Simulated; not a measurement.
BSiH7O2: molecular dynamics (part 1 of 4)

The run: molecular dynamics of BSiH7O2. Method and program: RKS PBE-D4/6-31G*.

It belongs to a series of runs on one base structure; here: dynamics from the highest image of the converged band.

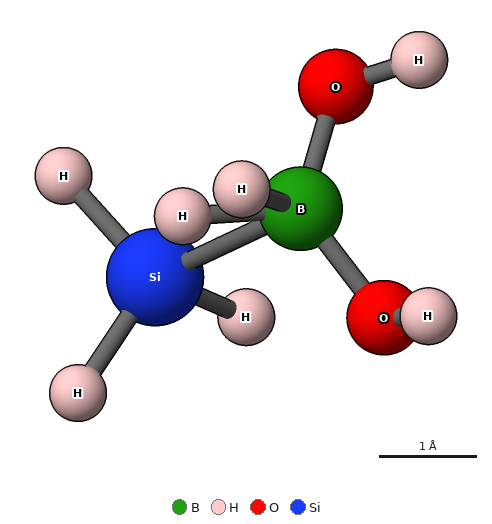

Fig. 1: The starting structure (ball-and-stick view, seen at a tilt). Bond lengths as drawn: B–H 1.30 to 1.39 Å, B–O 1.42 to 1.43 Å, B–Si 2.17 Å, H–O 0.97 to 0.98 Å and H–Si 1.50 Å.

**Input file**
```yaml
crystal:
  periodic: [false, false, false]
  atoms:
    - { symbol: B, position_ang: [0.043936, 0.178886, 0.181414] }
    - { symbol: H, position_ang: [-0.386658, -0.571646, 1.263832] }
    - { symbol: O, position_ang: [1.416802, -0.103059, -0.060138] }
    - { symbol: H, position_ang: [1.490027, -0.910662, -0.604417] }
    - { symbol: O, position_ang: [-1.004223, 0.127429, -0.785942] }
    - { symbol: H, position_ang: [-1.402591, -0.760828, -0.83702] }
    - { symbol: Si, position_ang: [0.084808, 2.269745, 0.770229] }
    - { symbol: H, position_ang: [1.235361, 2.668092, 1.646735] }
    - { symbol: H, position_ang: [0.265979, 2.843747, -0.601715] }
    - { symbol: H, position_ang: [-1.186537, 2.807376, 1.365056] }
    - { symbol: H, position_ang: [-0.256703, 0.440622, 1.415365] }
basis:
  gaussian: { orbitals: "6-31G*" }
hamiltonian:
  xc: pbe
  dispersion: d4
md:
  timestep: 0.5
  n_steps: 177
  ensemble: nve
  temperature: 300.0
  initial_velocities: maxwell_boltzmann
  seed: 9494
```

Machine: 1 thread of Arm Neoverse V2, 24 GiB of memory available, shared host.

Command:
```bash
dft run input.yaml --threads 1 --pin off --max-ram 2048MiB --backend cpu --events-out ev --progress --plain --runs-dir out
```

**Output**
```
Engine: dft, aarch64-unknown-linux-gnu
Functional definition: PBE
  parameter kappa = 0.804
  parameter beta = 0.06672455060314922
  exchange = pbe_x(kappa = kappa, mu = beta*pi^2/3)
  correlation = pbe_c(beta = beta)
941 factors; their error is unknown
mean field evaluation 1: about -12742.5857 eV, gradient 6.8e1 eV
mean field evaluation 2: about -12695.3149 eV, gradient 1.6e2 eV
mean field evaluation 4: about -12750.8460 eV, gradient 7.4e0 eV
mean field evaluation 8: about -12750.9749 eV, gradient 2.1e-1 eV
mean field evaluation 16: about -12750.9090 eV, gradient 7.1e-5 eV
mean field -12750.90904417 eV, -468.5872644966 hartree, gradient 7.1e-5 eV, S^2 0.000000; 0 other end points of the search recorded, 0 dependent functions left out
the calculation of the forces begins
reference -12750.90907841 eV, -468.5872657549 hartree; 21, 21 occupied and 57, 57 virtual orbitals, 941 factors
md step     0: t =     0.00 fs  T =   300.0 K  F+E_penalty+E_count = -12751.09653295 eV  E_kin = 0.349002 eV  conserved = -12750.74753095 eV  (26 SCF iters)
these checks for a lower state are left out or cut short: starts, cluster_reference, orbital_swaps, neighbouring_geometries, increment
941 factors; their error is unknown
mean field -12750.90543707 eV, -468.5871319384 hartree, gradient 1.7e-5 eV, S^2 0.000000; 0 other end points of the search recorded, 0 dependent functions left out
the calculation of the forces begins
reference -12750.90547132 eV, -468.5871331970 hartree; 21, 21 occupied and 57, 57 virtual orbitals, 941 factors
md step     1: t =     0.50 fs  T =   296.7 K  F+E_penalty+E_count = -12751.09263490 eV  E_kin = 0.345155 eV  conserved = -12750.74747990 eV  (27 SCF iters, 3 dispersion substeps)
[... from here on the SCF iterations and repeated set-up lines of each step are left out, up to the last step ...]
md step     2: t =     1.00 fs  T =   287.9 K  F+E_penalty+E_count = -12751.08225815 eV  E_kin = 0.334936 eV  conserved = -12750.74732211 eV  (28 SCF iters, 3 dispersion substeps)
md step     3: t =     1.50 fs  T =   275.7 K  F+E_penalty+E_count = -12751.06788879 eV  E_kin = 0.320791 eV  conserved = -12750.74709816 eV  (28 SCF iters, 3 dispersion substeps)
md step     4: t =     2.00 fs  T =   263.2 K  F+E_penalty+E_count = -12751.05304860 eV  E_kin = 0.306182 eV  conserved = -12750.74686696 eV  (28 SCF iters, 3 dispersion substeps)
md step     5: t =     2.50 fs  T =   253.3 K  F+E_penalty+E_count = -12751.04138542 eV  E_kin = 0.294703 eV  conserved = -12750.74668285 eV  (28 SCF iters, 3 dispersion substeps)
md step     6: t =     3.00 fs  T =   248.6 K  F+E_penalty+E_count = -12751.03583589 eV  E_kin = 0.289260 eV  conserved = -12750.74657596 eV  (27 SCF iters, 3 dispersion substeps)
md step     7: t =     3.50 fs  T =   250.7 K  F+E_penalty+E_count = -12751.03815724 eV  E_kin = 0.291610 eV  conserved = -12750.74654692 eV  (28 SCF iters, 3 dispersion substeps)
md step     8: t =     4.00 fs  T =   259.9 K  F+E_penalty+E_count = -12751.04890935 eV  E_kin = 0.302333 eV  conserved = -12750.74657638 eV  (28 SCF iters, 3 dispersion substeps)
md step     9: t =     4.50 fs  T =   276.0 K  F+E_penalty+E_count = -12751.06774385 eV  E_kin = 0.321102 eV  conserved = -12750.74664178 eV  (28 SCF iters, 3 dispersion substeps)
md step    10: t =     5.00 fs  T =   298.3 K  F+E_penalty+E_count = -12751.09376146 eV  E_kin = 0.347034 eV  conserved = -12750.74672757 eV  (27 SCF iters, 3 dispersion substeps)
md step    11: t =     5.50 fs  T =   325.7 K  F+E_penalty+E_count = -12751.12576637 eV  E_kin = 0.378938 eV  conserved = -12750.74682816 eV  (28 SCF iters, 3 dispersion substeps)
md step    12: t =     6.00 fs  T =   357.1 K  F+E_penalty+E_count = -12751.16236226 eV  E_kin = 0.415416 eV  conserved = -12750.74694627 eV  (28 SCF iters, 3 dispersion substeps)
md step    13: t =     6.50 fs  T =   391.0 K  F+E_penalty+E_count = -12751.20192393 eV  E_kin = 0.454836 eV  conserved = -12750.74708805 eV  (28 SCF iters, 3 dispersion substeps)
md step    14: t =     7.00 fs  T =   425.7 K  F+E_penalty+E_count = -12751.24252157 eV  E_kin = 0.495264 eV  conserved = -12750.74725786 eV  (28 SCF iters, 3 dispersion substeps)
md step    15: t =     7.50 fs  T =   459.4 K  F+E_penalty+E_count = -12751.28188251 eV  E_kin = 0.534430 eV  conserved = -12750.74745267 eV  (27 SCF iters, 3 dispersion substeps)
md step    16: t =     8.00 fs  T =   489.8 K  F+E_penalty+E_count = -12751.31747324 eV  E_kin = 0.569815 eV  conserved = -12750.74765794 eV  (26 SCF iters, 3 dispersion substeps)
md step    17: t =     8.50 fs  T =   514.8 K  F+E_penalty+E_count = -12751.34676864 eV  E_kin = 0.598926 eV  conserved = -12750.74784264 eV  (27 SCF iters, 3 dispersion substeps)
md step    18: t =     9.00 fs  T =   532.8 K  F+E_penalty+E_count = -12751.36776143 eV  E_kin = 0.619804 eV  conserved = -12750.74795720 eV  (27 SCF iters, 3 dispersion substeps)
md step    19: t =     9.50 fs  T =   543.1 K  F+E_penalty+E_count = -12751.37970530 eV  E_kin = 0.631761 eV  conserved = -12750.74794466 eV  (27 SCF iters, 3 dispersion substeps)
md step    20: t =    10.00 fs  T =   546.8 K  F+E_penalty+E_count = -12751.38392971 eV  E_kin = 0.636169 eV  conserved = -12750.74776029 eV  (27 SCF iters, 3 dispersion substeps)
md step    21: t =    10.50 fs  T =   547.6 K  F+E_penalty+E_count = -12751.38441305 eV  E_kin = 0.637013 eV  conserved = -12750.74739975 eV  (28 SCF iters, 3 dispersion substeps)
md step    22: t =    11.00 fs  T =   550.8 K  F+E_penalty+E_count = -12751.38769966 eV  E_kin = 0.640773 eV  conserved = -12750.74692683 eV  (27 SCF iters, 3 dispersion substeps)
md step    23: t =    11.50 fs  T =   563.3 K  F+E_penalty+E_count = -12751.40178681 eV  E_kin = 0.655306 eV  conserved = -12750.74648119 eV  (27 SCF iters, 3 dispersion substeps)
md step    24: t =    12.00 fs  T =   591.1 K  F+E_penalty+E_count = -12751.43394113 eV  E_kin = 0.687703 eV  conserved = -12750.74623848 eV  (28 SCF iters, 3 dispersion substeps)
md step    25: t =    12.50 fs  T =   637.6 K  F+E_penalty+E_count = -12751.48806353 eV  E_kin = 0.741734 eV  conserved = -12750.74632967 eV  (27 SCF iters, 3 dispersion substeps)
md step    26: t =    13.00 fs  T =   701.5 K  F+E_penalty+E_count = -12751.56278831 eV  E_kin = 0.816026 eV  conserved = -12750.74676237 eV  (27 SCF iters, 3 dispersion substeps)
md step    27: t =    13.50 fs  T =   777.1 K  F+E_penalty+E_count = -12751.65142784 eV  E_kin = 0.904023 eV  conserved = -12750.74740504 eV  (27 SCF iters, 3 dispersion substeps)
md step    28: t =    14.00 fs  T =   856.1 K  F+E_penalty+E_count = -12751.74396127 eV  E_kin = 0.995908 eV  conserved = -12750.74805342 eV  (27 SCF iters, 3 dispersion substeps)
md step    29: t =    14.50 fs  T =   929.7 K  F+E_penalty+E_count = -12751.83011042 eV  E_kin = 1.081581 eV  conserved = -12750.74852958 eV  (28 SCF iters, 3 dispersion substeps)
md step    30: t =    15.00 fs  T =   991.4 K  F+E_penalty+E_count = -12751.90206439 eV  E_kin = 1.153317 eV  conserved = -12750.74874711 eV  (27 SCF iters, 3 dispersion substeps)
md step    31: t =    15.50 fs  T =  1037.7 K  F+E_penalty+E_count = -12751.95586763 eV  E_kin = 1.207152 eV  conserved = -12750.74871613 eV  (27 SCF iters, 3 dispersion substeps)
md step    32: t =    16.00 fs  T =  1068.3 K  F+E_penalty+E_count = -12751.99133788 eV  E_kin = 1.242831 eV  conserved = -12750.74850643 eV  (27 SCF iters, 3 dispersion substeps)
md step    33: t =    16.50 fs  T =  1085.5 K  F+E_penalty+E_count = -12752.01102668 eV  E_kin = 1.262823 eV  conserved = -12750.74820387 eV  (27 SCF iters, 3 dispersion substeps)
md step    34: t =    17.00 fs  T =  1092.6 K  F+E_penalty+E_count = -12752.01898562 eV  E_kin = 1.271107 eV  conserved = -12750.74787839 eV  (28 SCF iters, 3 dispersion substeps)
md step    35: t =    17.50 fs  T =  1093.6 K  F+E_penalty+E_count = -12752.01981641 eV  E_kin = 1.272239 eV  conserved = -12750.74757745 eV  (28 SCF iters, 3 dispersion substeps)
md step    36: t =    18.00 fs  T =  1092.2 K  F+E_penalty+E_count = -12752.01792166 eV  E_kin = 1.270592 eV  conserved = -12750.74732952 eV  (28 SCF iters, 3 dispersion substeps)
md step    37: t =    18.50 fs  T =  1091.5 K  F+E_penalty+E_count = -12752.01695671 eV  E_kin = 1.269809 eV  conserved = -12750.74714769 eV  (28 SCF iters, 3 dispersion substeps)
md step    38: t =    19.00 fs  T =  1093.9 K  F+E_penalty+E_count = -12752.01956023 eV  E_kin = 1.272521 eV  conserved = -12750.74703921 eV  (26 SCF iters, 3 dispersion substeps)
md step    39: t =    19.50 fs  T =  1100.5 K  F+E_penalty+E_count = -12752.02723955 eV  E_kin = 1.280231 eV  conserved = -12750.74700849 eV  (29 SCF iters, 3 dispersion substeps)
md step    40: t =    20.00 fs  T =  1111.7 K  F+E_penalty+E_count = -12752.04031810 eV  E_kin = 1.293263 eV  conserved = -12750.74705496 eV  (28 SCF iters, 3 dispersion substeps)
md step    41: t =    20.50 fs  T =  1126.8 K  F+E_penalty+E_count = -12752.05797430 eV  E_kin = 1.310809 eV  conserved = -12750.74716502 eV  (28 SCF iters, 3 dispersion substeps)
md step    42: t =    21.00 fs  T =  1144.3 K  F+E_penalty+E_count = -12752.07847834 eV  E_kin = 1.331170 eV  conserved = -12750.74730830 eV  (29 SCF iters, 3 dispersion substeps)
md step    43: t =    21.50 fs  T =  1162.4 K  F+E_penalty+E_count = -12752.09967460 eV  E_kin = 1.352231 eV  conserved = -12750.74744395 eV  (28 SCF iters, 3 dispersion substeps)
md step    44: t =    22.00 fs  T =  1179.4 K  F+E_penalty+E_count = -12752.11960588 eV  E_kin = 1.372070 eV  conserved = -12750.74753584 eV  (29 SCF iters, 3 dispersion substeps)
md step    45: t =    22.50 fs  T =  1194.4 K  F+E_penalty+E_count = -12752.13704724 eV  E_kin = 1.389479 eV  conserved = -12750.74756812 eV  (29 SCF iters, 3 dispersion substeps)
md step    46: t =    23.00 fs  T =  1207.0 K  F+E_penalty+E_count = -12752.15172551 eV  E_kin = 1.404175 eV  conserved = -12750.74755035 eV  (28 SCF iters, 3 dispersion substeps)
md step    47: t =    23.50 fs  T =  1217.7 K  F+E_penalty+E_count = -12752.16415295 eV  E_kin = 1.416641 eV  conserved = -12750.74751158 eV  (28 SCF iters, 3 dispersion substeps)
md step    48: t =    24.00 fs  T =  1227.2 K  F+E_penalty+E_count = -12752.17517356 eV  E_kin = 1.427686 eV  conserved = -12750.74748766 eV  (27 SCF iters, 3 dispersion substeps)
md step    49: t =    24.50 fs  T =  1236.0 K  F+E_penalty+E_count = -12752.18541365 eV  E_kin = 1.437907 eV  conserved = -12750.74750678 eV  (29 SCF iters, 3 dispersion substeps)
md step    50: t =    25.00 fs  T =  1244.1 K  F+E_penalty+E_count = -12752.19484462 eV  E_kin = 1.447267 eV  conserved = -12750.74757764 eV  (28 SCF iters, 3 dispersion substeps)
md step    51: t =    25.50 fs  T =  1250.7 K  F+E_penalty+E_count = -12752.20263654 eV  E_kin = 1.454954 eV  conserved = -12750.74768242 eV  (28 SCF iters, 3 dispersion substeps)
md step    52: t =    26.00 fs  T =  1254.7 K  F+E_penalty+E_count = -12752.20741502 eV  E_kin = 1.459636 eV  conserved = -12750.74777900 eV  (28 SCF iters, 3 dispersion substeps)
md step    53: t =    26.50 fs  T =  1255.1 K  F+E_penalty+E_count = -12752.20790512 eV  E_kin = 1.460096 eV  conserved = -12750.74780894 eV  (28 SCF iters, 3 dispersion substeps)
md step    54: t =    27.00 fs  T =  1251.6 K  F+E_penalty+E_count = -12752.20380505 eV  E_kin = 1.456084 eV  conserved = -12750.74772083 eV  (28 SCF iters, 3 dispersion substeps)
md step    55: t =    27.50 fs  T =  1245.6 K  F+E_penalty+E_count = -12752.19655059 eV  E_kin = 1.449054 eV  conserved = -12750.74749671 eV  (28 SCF iters, 3 dispersion substeps)
md step    56: t =    28.00 fs  T =  1239.9 K  F+E_penalty+E_count = -12752.18954813 eV  E_kin = 1.442369 eV  conserved = -12750.74717944 eV  (28 SCF iters, 3 dispersion substeps)
md step    57: t =    28.50 fs  T =  1238.4 K  F+E_penalty+E_count = -12752.18751869 eV  E_kin = 1.440649 eV  conserved = -12750.74687014 eV  (26 SCF iters, 3 dispersion substeps)
md step    58: t =    29.00 fs  T =  1244.9 K  F+E_penalty+E_count = -12752.19497941 eV  E_kin = 1.448284 eV  conserved = -12750.74669533 eV  (27 SCF iters, 3 dispersion substeps)
md step    59: t =    29.50 fs  T =  1261.6 K  F+E_penalty+E_count = -12752.21438758 eV  E_kin = 1.467644 eV  conserved = -12750.74674344 eV  (27 SCF iters, 3 dispersion substeps)
md step    60: t =    30.00 fs  T =  1287.5 K  F+E_penalty+E_count = -12752.24484479 eV  E_kin = 1.497829 eV  conserved = -12750.74701616 eV  (27 SCF iters, 3 dispersion substeps)
md step    61: t =    30.50 fs  T =  1319.2 K  F+E_penalty+E_count = -12752.28208382 eV  E_kin = 1.534661 eV  conserved = -12750.74742295 eV  (26 SCF iters, 3 dispersion substeps)
md step    62: t =    31.00 fs  T =  1351.3 K  F+E_penalty+E_count = -12752.31981471 eV  E_kin = 1.571989 eV  conserved = -12750.74782555 eV  (26 SCF iters, 3 dispersion substeps)
md step    63: t =    31.50 fs  T =  1378.5 K  F+E_penalty+E_count = -12752.35178407 eV  E_kin = 1.603681 eV  conserved = -12750.74810301 eV  (26 SCF iters, 3 dispersion substeps)
md step    64: t =    32.00 fs  T =  1397.2 K  F+E_penalty+E_count = -12752.37360568 eV  E_kin = 1.625409 eV  conserved = -12750.74819619 eV  (26 SCF iters, 3 dispersion substeps)
md step    65: t =    32.50 fs  T =  1405.9 K  F+E_penalty+E_count = -12752.38368228 eV  E_kin = 1.635565 eV  conserved = -12750.74811702 eV  (26 SCF iters, 3 dispersion substeps)
md step    66: t =    33.00 fs  T =  1405.6 K  F+E_penalty+E_count = -12752.38306438 eV  E_kin = 1.635137 eV  conserved = -12750.74792694 eV  (26 SCF iters, 3 dispersion substeps)
md step    67: t =    33.50 fs  T =  1398.4 K  F+E_penalty+E_count = -12752.37454568 eV  E_kin = 1.626842 eV  conserved = -12750.74770335 eV  (28 SCF iters, 3 dispersion substeps)
md step    68: t =    34.00 fs  T =  1387.4 K  F+E_penalty+E_count = -12752.36148795 eV  E_kin = 1.613977 eV  conserved = -12750.74751077 eV  (27 SCF iters, 3 dispersion substeps)
md step    69: t =    34.50 fs  T =  1374.9 K  F+E_penalty+E_count = -12752.34682023 eV  E_kin = 1.599435 eV  conserved = -12750.74738495 eV  (28 SCF iters, 3 dispersion substeps)
md step    70: t =    35.00 fs  T =  1362.6 K  F+E_penalty+E_count = -12752.33247817 eV  E_kin = 1.585151 eV  conserved = -12750.74732749 eV  (27 SCF iters, 3 dispersion substeps)
md step    71: t =    35.50 fs  T =  1351.3 K  F+E_penalty+E_count = -12752.31936194 eV  E_kin = 1.572049 eV  conserved = -12750.74731315 eV  (28 SCF iters, 3 dispersion substeps)
md step    72: t =    36.00 fs  T =  1341.3 K  F+E_penalty+E_count = -12752.30771379 eV  E_kin = 1.560410 eV  conserved = -12750.74730380 eV  (27 SCF iters, 3 dispersion substeps)
md step    73: t =    36.50 fs  T =  1332.7 K  F+E_penalty+E_count = -12752.29769641 eV  E_kin = 1.550429 eV  conserved = -12750.74726767 eV  (27 SCF iters, 3 dispersion substeps)
md step    74: t =    37.00 fs  T =  1326.1 K  F+E_penalty+E_count = -12752.28987845 eV  E_kin = 1.542681 eV  conserved = -12750.74719737 eV  (27 SCF iters, 3 dispersion substeps)
md step    75: t =    37.50 fs  T =  1322.3 K  F+E_penalty+E_count = -12752.28535106 eV  E_kin = 1.538233 eV  conserved = -12750.74711830 eV  (27 SCF iters, 3 dispersion substeps)
md step    76: t =    38.00 fs  T =  1322.3 K  F+E_penalty+E_count = -12752.28534727 eV  E_kin = 1.538266 eV  conserved = -12750.74708104 eV  (27 SCF iters, 3 dispersion substeps)
md step    77: t =    38.50 fs  T =  1326.7 K  F+E_penalty+E_count = -12752.29049730 eV  E_kin = 1.543363 eV  conserved = -12750.74713426 eV  (27 SCF iters, 3 dispersion substeps)
md step    78: t =    39.00 fs  T =  1334.8 K  F+E_penalty+E_count = -12752.30011913 eV  E_kin = 1.552824 eV  conserved = -12750.74729563 eV  (27 SCF iters, 3 dispersion substeps)
md step    79: t =    39.50 fs  T =  1344.8 K  F+E_penalty+E_count = -12752.31198140 eV  E_kin = 1.564444 eV  conserved = -12750.74753721 eV  (27 SCF iters, 3 dispersion substeps)
md step    80: t =    40.00 fs  T =  1353.8 K  F+E_penalty+E_count = -12752.32273667 eV  E_kin = 1.574937 eV  conserved = -12750.74780010 eV  (27 SCF iters, 3 dispersion substeps)
md step    81: t =    40.50 fs  T =  1358.9 K  F+E_penalty+E_count = -12752.32883934 eV  E_kin = 1.580823 eV  conserved = -12750.74801634 eV  (27 SCF iters, 3 dispersion substeps)
md step    82: t =    41.00 fs  T =  1357.7 K  F+E_penalty+E_count = -12752.32758238 eV  E_kin = 1.579452 eV  conserved = -12750.74813051 eV  (27 SCF iters, 3 dispersion substeps)
md step    83: t =    41.50 fs  T =  1349.4 K  F+E_penalty+E_count = -12752.31793194 eV  E_kin = 1.569824 eV  conserved = -12750.74810800 eV  (27 SCF iters, 3 dispersion substeps)
md step    84: t =    42.00 fs  T =  1335.0 K  F+E_penalty+E_count = -12752.30101414 eV  E_kin = 1.553075 eV  conserved = -12750.74793868 eV  (27 SCF iters, 3 dispersion substeps)
md step    85: t =    42.50 fs  T =  1317.4 K  F+E_penalty+E_count = -12752.28018766 eV  E_kin = 1.532544 eV  conserved = -12750.74764407 eV  (27 SCF iters, 3 dispersion substeps)
md step    86: t =    43.00 fs  T =  1300.8 K  F+E_penalty+E_count = -12752.26059625 eV  E_kin = 1.513306 eV  conserved = -12750.74729021 eV  (27 SCF iters, 3 dispersion substeps)
md step    87: t =    43.50 fs  T =  1290.3 K  F+E_penalty+E_count = -12752.24806486 eV  E_kin = 1.501079 eV  conserved = -12750.74698578 eV  (27 SCF iters, 3 dispersion substeps)
md step    88: t =    44.00 fs  T =  1289.9 K  F+E_penalty+E_count = -12752.24740594 eV  E_kin = 1.500557 eV  conserved = -12750.74684877 eV  (26 SCF iters, 3 dispersion substeps)
md step    89: t =    44.50 fs  T =  1301.2 K  F+E_penalty+E_count = -12752.26063392 eV  E_kin = 1.513680 eV  conserved = -12750.74695383 eV  (26 SCF iters, 3 dispersion substeps)
md step    90: t =    45.00 fs  T =  1322.6 K  F+E_penalty+E_count = -12752.28590153 eV  E_kin = 1.538620 eV  conserved = -12750.74728155 eV  (26 SCF iters, 3 dispersion substeps)
md step    91: t =    45.50 fs  T =  1349.7 K  F+E_penalty+E_count = -12752.31784548 eV  E_kin = 1.570126 eV  conserved = -12750.74771918 eV  (27 SCF iters, 3 dispersion substeps)
md step    92: t =    46.00 fs  T =  1376.4 K  F+E_penalty+E_count = -12752.34932269 eV  E_kin = 1.601208 eV  conserved = -12750.74811423 eV  (27 SCF iters, 3 dispersion substeps)
md step    93: t =    46.50 fs  T =  1397.2 K  F+E_penalty+E_count = -12752.37374968 eV  E_kin = 1.625403 eV  conserved = -12750.74834672 eV  (27 SCF iters, 3 dispersion substeps)
```

Time and hardware: the PBE-D4/6-31G* dynamics run behind this (11 atoms in its input) took 7.1 min of wall time on one thread of Arm Neoverse V2. The machine was shared with other jobs. The program was a development build.
